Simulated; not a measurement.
**Molecular dynamics, with input and output: SnB2SiH8 (part 3 of 4)**

The same run, continued: SnB2SiH8; RKS r2SCAN-D4/def2-SVP. It belongs to a series of runs on one base structure; here: dynamics from the highest image of the converged band.

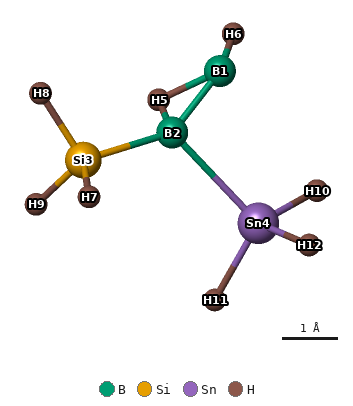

**Figure 1.** The geometry at step 99 of the log (ball-and-stick view, seen at a tilt; atoms are numbered from 1 in the order of the input).

## Trajectory as extended XYZ, continued
```
12
Properties=species:S:1:pos:R:3:forces:R:3 step=58 time_fs=29.0 energy=-15186.19765 temperature=240.6
B    -0.6290    1.7466   -0.3328    1.2615   0.4458  -0.4915
B    -0.1581    0.4796    0.3464   -0.4112  -0.1944   0.3127
Si   -0.2345   -0.5824    2.0502   -0.2059  -0.1930  -0.9530
Sn    0.7027   -0.4972   -1.5556    0.4348  -0.4287   0.1713
H    -1.4656    0.7438   -0.2353   -0.3573   0.0035  -0.0527
H    -0.6209    2.7436   -1.0159   -0.6086  -0.3486   0.1971
H     1.1766   -0.9169    2.3335    0.2904   0.1783   0.4884
H    -1.0248    0.1978    3.0245    0.1616   0.1025   0.4785
H    -0.8901   -1.9186    1.9233   -0.1293  -0.0210  -0.0990
H     0.4800    0.1746   -3.1167   -0.0540   0.0946   0.0678
H     0.0354   -2.1138   -1.5873    0.1647   0.3316  -0.0349
H     2.4352   -0.5989   -1.2615   -0.5466   0.0295  -0.0848
12
Properties=species:S:1:pos:R:3:forces:R:3 step=62 time_fs=31.0 energy=-15186.27299 temperature=298.8
B    -0.6171    1.7579   -0.3246    0.8049   0.0487  -0.5167
B    -0.1689    0.4783    0.3490   -0.4938  -0.1714   0.1831
Si   -0.2360   -0.5817    2.0495   -0.0116  -0.1954  -0.5711
Sn    0.7038   -0.4981   -1.5567    0.4283  -0.4000   0.1534
H    -1.4765    0.6942   -0.1824    0.1035   0.3167  -0.0779
H    -0.7030    2.7258   -1.0456   -0.4860  -0.3634   0.2835
H     1.1852   -0.9335    2.3718   -0.0917   0.2215   0.3316
H    -1.0073    0.2282    3.0366    0.2526  -0.0559   0.2908
H    -0.9287   -1.9087    1.9285   -0.0323   0.1057  -0.0821
H     0.4566    0.1884   -3.1098   -0.0499   0.0797   0.0714
H     0.0515   -2.1251   -1.6068    0.1749   0.3880  -0.0029
H     2.4460   -0.5817   -1.2926   -0.5988   0.0257  -0.0631
12
Properties=species:S:1:pos:R:3:forces:R:3 step=66 time_fs=33.0 energy=-15186.34066 temperature=351.1
B    -0.6023    1.7695   -0.3183    0.4152  -0.2981  -0.4591
B    -0.1815    0.4765    0.3523   -0.5155  -0.1275   0.0552
Si   -0.2374   -0.5811    2.0480    0.1504  -0.1220  -0.0984
Sn    0.7050   -0.4992   -1.5578    0.2530  -0.2111   0.1074
H    -1.4841    0.6560   -0.1324    0.3804   0.4456  -0.1002
H    -0.8036    2.6944   -1.0647   -0.3083  -0.2456   0.2784
H     1.1903   -0.9417    2.4226   -0.4145   0.2333   0.1345
H    -0.9803    0.2565    3.0596    0.3181  -0.2306   0.0564
H    -0.9685   -1.8948    1.9305    0.0625   0.1922  -0.0614
H     0.4313    0.2052   -3.1001   -0.0474   0.0656   0.0727
H     0.0742   -2.1220   -1.6264    0.1128   0.2807   0.0214
H     2.4346   -0.5636   -1.3261   -0.4068   0.0174  -0.0070
12
Properties=species:S:1:pos:R:3:forces:R:3 step=69 time_fs=34.5 energy=-15186.37731 temperature=379.4
B    -0.5901    1.7776   -0.3146    0.1586  -0.4551  -0.4268
B    -0.1921    0.4747    0.3549   -0.4129  -0.0921  -0.0123
Si   -0.2384   -0.5809    2.0468    0.2123  -0.0194   0.2080
Sn    0.7060   -0.5000   -1.5586    0.0202   0.0172   0.0679
H    -1.4809    0.6383   -0.0975    0.4130   0.4498  -0.1291
H    -0.8872    2.6644   -1.0720   -0.1492  -0.1590   0.2710
H     1.1846   -0.9420    2.4645   -0.5076   0.1983  -0.0040
H    -0.9522    0.2723    3.0789    0.3022  -0.3099  -0.0778
H    -0.9971   -1.8798    1.9304    0.1047   0.1941  -0.0479
H     0.4111    0.2195   -3.0911   -0.0458   0.0550   0.0709
H     0.0941   -2.1125   -1.6406    0.0295   0.1082   0.0318
H     2.4155   -0.5495   -1.3515   -0.1248   0.0129   0.0484
12
Properties=species:S:1:pos:R:3:forces:R:3 step=73 time_fs=36.5 energy=-15186.38647 temperature=386.4
B    -0.5734    1.7869   -0.3110   -0.1925  -0.5110  -0.4514
B    -0.2074    0.4722    0.3583   -0.0474  -0.0610  -0.0404
Si   -0.2395   -0.5805    2.0454    0.2021   0.1515   0.4605
Sn    0.7073   -0.5011   -1.5596   -0.3561   0.3667   0.0304
H    -1.4636    0.6295   -0.0554    0.2016   0.3987  -0.2029
H    -1.0028    2.6192   -1.0725    0.1116  -0.1132   0.3096
H     1.1606   -0.9362    2.5199   -0.3912   0.0861  -0.1400
H    -0.9051    0.2831    3.1018    0.1770  -0.3037  -0.1494
H    -1.0317   -1.8536    1.9288    0.1070   0.1071  -0.0346
H     0.3827    0.2404   -3.0767   -0.0417   0.0390   0.0633
H     0.1212   -2.0970   -1.6585   -0.0970  -0.1752   0.0349
H     2.3873   -0.5303   -1.3835    0.3264   0.0149   0.1199
12
Properties=species:S:1:pos:R:3:forces:R:3 step=77 time_fs=38.5 energy=-15186.32989 temperature=342.7
B    -0.5575    1.7944   -0.3090   -0.5691  -0.4976  -0.5003
B    -0.2228    0.4694    0.3616    0.5436  -0.0577  -0.0089
Si   -0.2403   -0.5799    2.0446    0.0899   0.3075   0.5042
Sn    0.7085   -0.5020   -1.5606   -0.6350   0.6340   0.0307
H    -1.4393    0.6360   -0.0212   -0.2255   0.3399  -0.3095
H    -1.1140    2.5695   -1.0611    0.4093  -0.0910   0.3583
H     1.1222   -0.9272    2.5701   -0.0471  -0.0843  -0.2013
H    -0.8515    0.2827    3.1195   -0.0395  -0.1722  -0.0928
H    -1.0623   -1.8236    1.9258    0.0616  -0.0395  -0.0240
H     0.3527    0.2627   -3.0599   -0.0315   0.0183   0.0499
H     0.1448   -2.0880   -1.6751   -0.1830  -0.3831   0.0325
H     2.3712   -0.5104   -1.4110    0.6263   0.0256   0.1613
12
Properties=species:S:1:pos:R:3:forces:R:3 step=80 time_fs=40.0 energy=-15186.25540 temperature=285.2
B    -0.5468    1.7988   -0.3087   -0.8311  -0.5365  -0.4798
B    -0.2332    0.4671    0.3640    0.9888  -0.0613   0.0128
Si   -0.2408   -0.5792    2.0445   -0.0323   0.3741   0.4446
Sn    0.7093   -0.5026   -1.5613   -0.6699   0.6990   0.0531
H    -1.4258    0.6496   -0.0031   -0.5253   0.3047  -0.3739
H    -1.1879    2.5300   -1.0438    0.6014  -0.0180   0.3339
H     1.0915   -0.9223    2.6029    0.2630  -0.2217  -0.2118
H    -0.8118    0.2778    3.1302   -0.2198  -0.0273   0.0012
H    -1.0837   -1.8017    1.9229    0.0230  -0.1405  -0.0146
H     0.3294    0.2799   -3.0460   -0.0179  -0.0010   0.0366
H     0.1581   -2.0903   -1.6867   -0.1886  -0.4040   0.0344
H     2.3739   -0.4949   -1.4277    0.6087   0.0324   0.1633
12
Properties=species:S:1:pos:R:3:forces:R:3 step=84 time_fs=42.0 energy=-15186.15672 temperature=208.9
B    -0.5352    1.8030   -0.3097   -1.0770  -0.7077  -0.3192
B    -0.2440    0.4640    0.3673    1.2679  -0.0301  -0.0446
Si   -0.2416   -0.5779    2.0449   -0.1535   0.3639   0.3999
Sn    0.7102   -0.5032   -1.5623   -0.4923   0.5935   0.0917
H    -1.4253    0.6776    0.0086   -0.5769   0.2362  -0.3583
H    -1.2659    2.4775   -1.0100    0.7268   0.2014   0.1664
H     1.0602   -0.9235    2.6395    0.5382  -0.3554  -0.2435
H    -0.7668    0.2708    3.1450   -0.4072   0.1376   0.1032
H    -1.1114   -1.7773    1.9187    0.0085  -0.2018   0.0040
H     0.2978    0.3028   -3.0263    0.0072  -0.0306   0.0158
H     0.1698   -2.1063   -1.7010   -0.1174  -0.2353   0.0469
H     2.3967   -0.4732   -1.4446    0.2757   0.0284   0.1378
12
Properties=species:S:1:pos:R:3:forces:R:3 step=88 time_fs=44.0 energy=-15186.07835 temperature=148.3
B    -0.5273    1.8047   -0.3119   -1.1542  -0.9570  -0.0425
B    -0.2503    0.4607    0.3704    1.1046   0.0681  -0.2094
Si   -0.2425   -0.5760    2.0458   -0.1443   0.2616   0.5608
Sn    0.7108   -0.5036   -1.5633   -0.2302   0.3751   0.1214
H    -1.4454    0.7145    0.0070   -0.1796   0.0962  -0.2156
H    -1.3166    2.4329   -0.9703    0.6696   0.5182  -0.1207
H     1.0484   -0.9379    2.6664    0.4921  -0.3735  -0.3610
H    -0.7369    0.2687    3.1633   -0.4669   0.1759   0.0767
H    -1.1385   -1.7603    1.9146    0.0569  -0.1597   0.0290
H     0.2664    0.3245   -3.0060    0.0359  -0.0609  -0.0076
H     0.1771   -2.1309   -1.7134   -0.0054   0.0479   0.0656
H     2.4297   -0.4505   -1.4563   -0.1785   0.0081   0.1033
12
Properties=species:S:1:pos:R:3:forces:R:3 step=91 time_fs=45.5 energy=-15186.02659 temperature=108.3
B    -0.5242    1.8038   -0.3136   -1.1260  -1.0996   0.1591
B    -0.2524    0.4584    0.3723    0.8719   0.1531  -0.3402
Si   -0.2433   -0.5744    2.0470   -0.0712   0.1630   0.8033
Sn    0.7113   -0.5038   -1.5640   -0.0854   0.2254   0.1364
H    -1.4659    0.7448    0.0001    0.1936  -0.0467  -0.0832
H    -1.3378    2.4118   -0.9428    0.5630   0.7388  -0.3337
H     1.0520   -0.9580    2.6778    0.2814  -0.3088  -0.4884
H    -0.7261    0.2714    3.1789   -0.4238   0.1123  -0.0345
H    -1.1576   -1.7517    1.9122    0.1194  -0.0857   0.0476
H     0.2438    0.3394   -2.9909    0.0563  -0.0814  -0.0260
H     0.1822   -2.1488   -1.7212    0.0679   0.2409   0.0775
H     2.4510   -0.4332   -1.4624   -0.4471  -0.0113   0.0822
12
Properties=species:S:1:pos:R:3:forces:R:3 step=95 time_fs=47.5 energy=-15185.99005 temperature=80.2
B    -0.5234    1.7991   -0.3155   -1.0830  -1.0773   0.2804
B    -0.2526    0.4559    0.3737    0.6467   0.2137  -0.4430
Si   -0.2445   -0.5720    2.0496    0.0240   0.0479   1.1078
Sn    0.7119   -0.5040   -1.5648   -0.0263   0.1236   0.1531
H    -1.4859    0.7832   -0.0115    0.5022  -0.2431   0.0519
H    -1.3473    2.4087   -0.9178    0.4976   0.8670  -0.4741
H     1.0651   -0.9947    2.6762   -0.0512  -0.1641  -0.6215
H    -0.7254    0.2783    3.1980   -0.2946  -0.0278  -0.2188
H    -1.1787   -1.7428    1.9107    0.1931   0.0091   0.0652
H     0.2155    0.3563   -2.9718    0.0786  -0.1034  -0.0506
H     0.1914   -2.1643   -1.7289    0.1210   0.3867   0.0842
H     2.4642   -0.4105   -1.4677   -0.6083  -0.0323   0.0653
12
Properties=species:S:1:pos:R:3:forces:R:3 step=99 time_fs=49.5 energy=-15186.03525 temperature=115.1
B    -0.5266    1.7907   -0.3163   -1.0909  -0.7230   0.1637
B    -0.2504    0.4540    0.3735    0.5921   0.1788  -0.4313
Si   -0.2457   -0.5696    2.0537    0.0486  -0.0242   1.1908
Sn    0.7125   -0.5042   -1.5657   -0.1367   0.1668   0.1709
H    -1.4878    0.8123   -0.0214    0.4775  -0.4112   0.1106
H    -1.3371    2.4379   -0.9101    0.6177   0.7107  -0.3794
H     1.0766   -1.0377    2.6512   -0.2647  -0.0166  -0.6335
H    -0.7359    0.2842    3.2090   -0.1466  -0.1364  -0.3258
H    -1.1927   -1.7337    1.9116    0.2109   0.0459   0.0689
H     0.1902    0.3694   -2.9546    0.0935  -0.1180  -0.0742
H     0.2050   -2.1654   -1.7335    0.1126   0.3653   0.0772
H     2.4548   -0.3891   -1.4706   -0.5140  -0.0382   0.0619
12
Properties=species:S:1:pos:R:3:forces:R:3 step=102 time_fs=51.0 energy=-15186.11600 temperature=177.4
B    -0.5315    1.7826   -0.3166   -1.0587  -0.2907  -0.0270
B    -0.2474    0.4531    0.3724    0.6451   0.0979  -0.3532
Si   -0.2465   -0.5678    2.0579    0.0096  -0.0483   1.0487
Sn    0.7129   -0.5043   -1.5662   -0.3244   0.2892   0.1860
H    -1.4773    0.8242   -0.0262    0.2566  -0.5056   0.1061
H    -1.3142    2.4779   -0.9140    0.7563   0.4401  -0.2038
H     1.0792   -1.0707    2.6167   -0.2909   0.0638  -0.5488
H    -0.7478    0.2855    3.2093   -0.0532  -0.1571  -0.3085
H    -1.1979   -1.7258    1.9140    0.1750   0.0228   0.0615
H     0.1736    0.3762   -2.9435    0.0996  -0.1237  -0.0911
H     0.2181   -2.1572   -1.7349    0.0687   0.2397   0.0628
H     2.4348   -0.3739   -1.4711   -0.2837  -0.0281   0.0672
12
Properties=species:S:1:pos:R:3:forces:R:3 step=106 time_fs=53.0 energy=-15186.22744 temperature=263.4
B    -0.5412    1.7711   -0.3171   -0.8508   0.2924  -0.2659
B    -0.2413    0.4521    0.3698    0.7676  -0.0380  -0.1924
Si   -0.2476   -0.5654    2.0646   -0.1056  -0.0567   0.6123
Sn    0.7133   -0.5044   -1.5670   -0.6608   0.5286   0.2092
H    -1.4561    0.8230   -0.0293   -0.1751  -0.5590   0.0455
H    -1.2583    2.5447   -0.9254    0.8254   0.0257   0.0338
H     1.0734   -1.1125    2.5529   -0.1495   0.1093  -0.3357
H    -0.7653    0.2822    3.2000    0.0296  -0.0924  -0.1491
H    -1.1994   -1.7148    1.9192    0.0747  -0.0568   0.0410
H     0.1548    0.3812   -2.9318    0.1023  -0.1245  -0.1126
H     0.2375   -2.1390   -1.7348   -0.0216  -0.0326   0.0343
H     2.4000   -0.3546   -1.4696    0.1638   0.0042   0.0798
12
Properties=species:S:1:pos:R:3:forces:R:3 step=109 time_fs=54.5 energy=-15186.28440 temperature=307.5
B    -0.5506    1.7630   -0.3181   -0.5856   0.5569  -0.3382
B    -0.2350    0.4513    0.3674    0.8176  -0.1169  -0.0677
Si   -0.2485   -0.5637    2.0702   -0.2132  -0.0691   0.1740
Sn    0.7135   -0.5043   -1.5675   -0.8860   0.7080   0.2285
H    -1.4436    0.8082   -0.0304   -0.4467  -0.5098  -0.0321
H    -1.1958    2.5964   -0.9337    0.7255  -0.2168   0.1408
H     1.0650   -1.1412    2.4962    0.0385   0.1027  -0.1385
H    -0.7779    0.2773    3.1890    0.0629   0.0060   0.0406
H    -1.1984   -1.7078    1.9241   -0.0131  -0.1215   0.0225
H     0.1432    0.3818   -2.9258    0.1021  -0.1209  -0.1274
H     0.2517   -2.1256   -1.7339   -0.0896  -0.2513   0.0115
H     2.3770   -0.3400   -1.4664    0.4878   0.0327   0.0860
12
Properties=species:S:1:pos:R:3:forces:R:3 step=113 time_fs=56.5 energy=-15186.32918 temperature=342.2
B    -0.5648    1.7539   -0.3203   -0.1980   0.5264  -0.2385
B    -0.2240    0.4498    0.3641    0.6998  -0.1410   0.0491
Si   -0.2500   -0.5615    2.0779   -0.3199  -0.1358  -0.3891
Sn    0.7135   -0.5040   -1.5681   -0.9689   0.8425   0.2544
H    -1.4419    0.7722   -0.0332   -0.5291  -0.3016  -0.1502
H    -1.0893    2.6579   -0.9401    0.4210  -0.3589   0.1514
H     1.0558   -1.1761    2.4167    0.2550   0.0872   0.1061
H    -0.7924    0.2714    3.1764    0.0975   0.1360   0.2885
H    -1.1977   -1.7027    1.9315   -0.0967  -0.1590   0.0044
H     0.1312    0.3786   -2.9221    0.1023  -0.1132  -0.1426
H     0.2675   -2.1166   -1.7322   -0.1370  -0.4293  -0.0083
H     2.3631   -0.3195   -1.4594    0.6739   0.0466   0.0748
12
Properties=species:S:1:pos:R:3:forces:R:3 step=117 time_fs=58.5 energy=-15186.34671 temperature=355.7
B    -0.5797    1.7466   -0.3234    0.1331   0.1739  -0.0046
B    -0.2106    0.4479    0.3608    0.3322  -0.0891   0.0940
Si   -0.2520   -0.5595    2.0850   -0.3220  -0.2729  -0.7510
Sn    0.7132   -0.5034   -1.5686   -0.7228   0.7823   0.2738
H    -1.4594    0.7249   -0.0417   -0.2702   0.0103  -0.2391
H    -0.9668    2.7061   -0.9410    0.0500  -0.3334   0.0641
H     1.0558   -1.2075    2.3410    0.2746   0.1343   0.2812
H    -0.8032    0.2704    3.1744    0.1682   0.1721   0.3987
H    -1.2005   -1.7034    1.9390   -0.1043  -0.1065   0.0031
H     0.1231    0.3711   -2.9239    0.1055  -0.1060  -0.1472
H     0.2784   -2.1233   -1.7308   -0.1071  -0.3729  -0.0054
H     2.3738   -0.2973   -1.4496    0.4627   0.0079   0.0323
12
Properties=species:S:1:pos:R:3:forces:R:3 step=120 time_fs=60.0 energy=-15186.32302 temperature=337.3
B    -0.5907    1.7416   -0.3258    0.3228  -0.0957   0.1452
B    -0.1997    0.4462    0.3586   -0.0248  -0.0491   0.1054
Si   -0.2537   -0.5582    2.0897   -0.2620  -0.3901  -0.8533
Sn    0.7129   -0.5028   -1.5689   -0.4101   0.6255   0.2774
H    -1.4798    0.6891   -0.0538    0.0228   0.2494  -0.2704
H    -0.8729    2.7338   -0.9398   -0.1913  -0.3054   0.0057
H     1.0625   -1.2277    2.2909    0.1487   0.2199   0.3693
H    -0.8071    0.2739    3.1826    0.2567   0.1116   0.3503
H    -1.2052   -1.7066    1.9448   -0.0650  -0.0204   0.0133
H     0.1197    0.3627   -2.9289    0.1092  -0.1023  -0.1403
H     0.2838   -2.1378   -1.7299   -0.0454  -0.1945   0.0103
H     2.3938   -0.2804   -1.4414    0.1384  -0.0487  -0.0130
12
Properties=species:S:1:pos:R:3:forces:R:3 step=124 time_fs=62.0 energy=-15186.23146 temperature=266.6
B    -0.6043    1.7347   -0.3285    0.5189  -0.2647   0.2118
B    -0.1853    0.4438    0.3560   -0.4389  -0.0321   0.1351
Si   -0.2563   -0.5570    2.0950   -0.1568  -0.4980  -0.8337
Sn    0.7123   -0.5019   -1.5693   -0.0092   0.3613   0.2603
H    -1.5054    0.6503   -0.0791    0.3420   0.5137  -0.2745
H    -0.7547    2.7603   -0.9380   -0.4355  -0.3619   0.0004
H     1.0757   -1.2469    2.2366   -0.0852   0.3436   0.4510
H    -0.8033    0.2817    3.2046    0.3858  -0.0389   0.1643
H    -1.2134   -1.7113    1.9529    0.0062   0.1021   0.0339
H     0.1188    0.3482   -2.9402    0.1131  -0.0992  -0.1156
H     0.2897   -2.1626   -1.7283    0.0468   0.1023   0.0379
H     2.4238   -0.2598   -1.4310   -0.2872  -0.1282  -0.0710
12
Properties=species:S:1:pos:R:3:forces:R:3 step=128 time_fs=64.0 energy=-15186.12497 temperature=184.5
B    -0.6160    1.7268   -0.3305    0.7100  -0.2571   0.1611
B    -0.1725    0.4413    0.3539   -0.6785  -0.0437   0.2003
Si   -0.2591   -0.5565    2.0991   -0.0678  -0.5041  -0.7542
Sn    0.7116   -0.5008   -1.5696    0.2474   0.1418   0.2189
H    -1.5186    0.6309   -0.1148    0.4620   0.6789  -0.2531
H    -0.6530    2.7727   -0.9361   -0.6272  -0.4650   0.0395
H     1.0858   -1.2531    2.1995   -0.2396   0.3999   0.4999
H    -0.7850    0.2880    3.2329    0.4624  -0.1730  -0.0393
H    -1.2214   -1.7122    1.9624    0.0463   0.1699   0.0509
H     0.1222    0.3299   -2.9558    0.1115  -0.0943  -0.0766
H     0.2974   -2.1838   -1.7252    0.1089   0.3279   0.0606
H     2.4434   -0.2439   -1.4233   -0.5353  -0.1810  -0.1080
12
Properties=species:S:1:pos:R:3:forces:R:3 step=131 time_fs=65.5 energy=-15186.08500 temperature=153.7
B    -0.6231    1.7203   -0.3316    0.8645  -0.2363   0.1132
B    -0.1644    0.4394    0.3528   -0.7359  -0.0555   0.2680
Si   -0.2613   -0.5565    2.1015   -0.0226  -0.4387  -0.7101
Sn    0.7112   -0.4999   -1.5697    0.3189   0.0472   0.1768
H    -1.5172    0.6330   -0.1479    0.4048   0.7174  -0.2250
H    -0.5920    2.7707   -0.9337   -0.7397  -0.4684   0.0377
H     1.0878   -1.2480    2.1842   -0.2465   0.3696   0.5107
H    -0.7598    0.2888    3.2536    0.4573  -0.2148  -0.1383
H    -1.2264   -1.7088    1.9707    0.0361   0.1617   0.0568
H     0.1276    0.3137   -2.9696    0.1042  -0.0863  -0.0429
H     0.3057   -2.1919   -1.7214    0.1227   0.3971   0.0698
H     2.4453   -0.2365   -1.4201   -0.5639  -0.1930  -0.1167
12
Properties=species:S:1:pos:R:3:forces:R:3 step=135 time_fs=67.5 energy=-15186.10483 temperature=168.8
B    -0.6299    1.7109   -0.3327    1.0790  -0.2248   0.0859
B    -0.1559    0.4366    0.3521   -0.6829  -0.0718   0.3707
Si   -0.2642   -0.5571    2.1038    0.0036  -0.2874  -0.6987
Sn    0.7107   -0.4988   -1.5699    0.2530   0.0262   0.1134
H    -1.5027    0.6594   -0.1995    0.1370   0.6052  -0.1683
H    -0.5357    2.7529   -0.9297   -0.8113  -0.2908  -0.0500
H     1.0828   -1.2292    2.1807   -0.1047   0.2335   0.4836
H    -0.7113    0.2829    3.2765    0.3621  -0.1693  -0.1608
H    -1.2321   -1.6991    1.9837   -0.0268   0.0791   0.0554
H     0.1382    0.2894   -2.9892    0.0842  -0.0662  -0.0004
H     0.3208   -2.1899   -1.7140    0.0957   0.3347   0.0706
H     2.4296   -0.2329   -1.4197   -0.3888  -0.1683  -0.1014
```

The run was set up as follows.

## Input file
```yaml
crystal:
  periodic: [false, false, false]
  atoms:
    - { symbol: B, position_ang: [-0.619856, 1.721085, -0.490786] }
    - { symbol: B, position_ang: [-0.169291, 0.517154, 0.38125] }
    - { symbol: Si, position_ang: [-0.193016, -0.61718, 2.021665] }
    - { symbol: Sn, position_ang: [0.690983, -0.494422, -1.534184] }
    - { symbol: H, position_ang: [-1.719519, 1.187056, -0.723528] }
    - { symbol: H, position_ang: [-0.334139, 2.7333, -1.064824] }
    - { symbol: H, position_ang: [1.208706, -0.571848, 2.550111] }
    - { symbol: H, position_ang: [-1.117328, -0.109381, 3.080133] }
    - { symbol: H, position_ang: [-0.529983, -2.047191, 1.740035] }
    - { symbol: H, position_ang: [0.644682, 0.40277, -2.992522] }
    - { symbol: H, position_ang: [-0.118398, -1.984088, -1.790446] }
    - { symbol: H, position_ang: [2.334158, -0.792453, -1.142905] }
basis:
  gaussian: { orbitals: def2-SVP }
hamiltonian:
  xc: r2scan
  dispersion: d4
md:
  timestep: 0.5
  n_steps: 135
  ensemble: nve
  temperature: 300.0
  initial_velocities: maxwell_boltzmann
  seed: 5391
```

Launch command:
```bash
dft run input.yaml --threads 2 --pin off --max-ram 3072MiB --backend cpu --events-out ev --progress --plain --runs-dir out
```

Timing: the r2SCAN-D4/def2-SVP dynamics run behind this (12 atoms in its input) needed 8 min (wall time) on 2 threads of Intel Xeon Platinum 8259CL (Skylake/Cascade Lake), with a peak memory of 0.19 GiB. The host was shared, so the time is rough. The program was a development build.
